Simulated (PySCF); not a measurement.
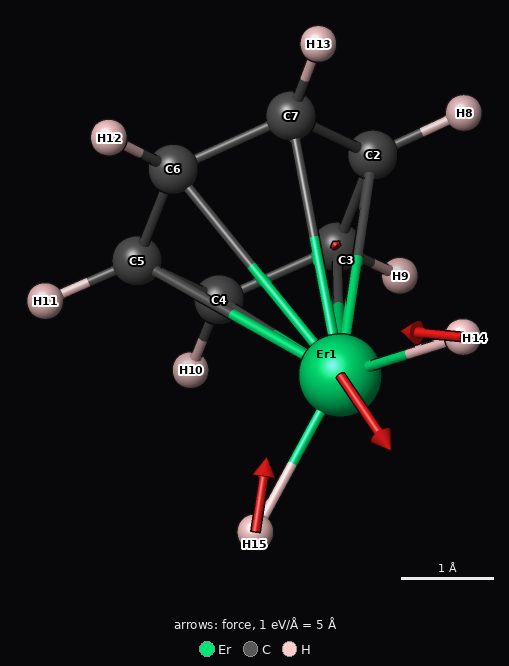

Starting geometry of C$_{6}$H$_{8}$Er (charge +1) with the computed forces as red arrows. Style: ball-and-stick. Shown from a free direction.

The start is a saddle point found before, displaced along its imaginary mode.

Theory: PySCF 2.14.0, RKS B3LYP, Er lcecp-1-SVP with ECP57, C def2-SVP, H def2-SVP; non-relativistic Hamiltonian with scalar-relativistic core potentials; density fitting.

Input
```
mol = gto.M(atom='''
Er    -0.00000     0.00350    -0.81560
C      1.22020     0.70233     1.78363
C      0.00000     1.40525     1.78301
C     -1.22020     0.70233     1.78363
C     -1.22079    -0.70453     1.77932
C     -0.00000    -1.40665     1.77301
C      1.22079    -0.70453     1.77932
H      2.16788     1.24717     1.79991
H      0.00000     2.49882     1.81166
H     -2.16788     1.24717     1.79991
H     -2.16781    -1.25012     1.79078
H     -0.00000    -2.50035     1.79021
H      2.16781    -1.25012     1.79078
H      1.64579    -0.25000    -1.84435
H     -1.64579    -0.25000    -1.84435''',
    basis={'Er': 'lcecp-1-SVP', 'C': 'def2-SVP', 'H': 'def2-SVP'},
    ecp={'Er': 'lcecp-1-SVP'},
    charge=1, spin=0)
mf = dft.RKS(mol, xc='B3LYP')
mf.grids.atom_grid = (50, 194)  # f atoms: at least (60, 302), unpruned
mf = mf.density_fit()  # Er AutoAux, C def2-universal-JKFIT, H def2-universal-JKFIT
mf.conv_tol = 1e-08; mf.max_cycle = 55
mf.kernel(dm0)
# quasi-Newton relaxation in Cartesian coordinates to a largest gradient under 0.00045 Eh/bohr, steps kept in the point group
```

Launched with:
```bash
OMP_NUM_THREADS=4 python run.py
```

Question: What follows when this structure is relaxed?

Answer: It isn't relaxed: the largest force vector, on Er1, is 0.22 eV/Å. The final displacements follow the starting forces only in part (cosine between the two patterns 0.47). The largest moves after the best rigid fit, 0.72 Å, are those of H14 and H15. Largest moves by element: H 0.72 Å, Er 0.32 Å, C 0.24 Å. Among the contacts that change: Er1–C2 2.955 → 2.844 Å, Er1–C3 2.953 → 2.854 Å, Er1–C6 2.948 → 2.860 Å, Er1–H14 1.957 → 1.928 Å. The energy falls by 0.186 eV in 14 geometry steps. The largest force component goes from 0.21 to 0.0062 eV/Å.

Timing: the PySCF run behind this (15 atoms in its input) took 95 s (wall time) on 4 threads of Arm Neoverse V1. The host was shared with other jobs, which can slow a run.
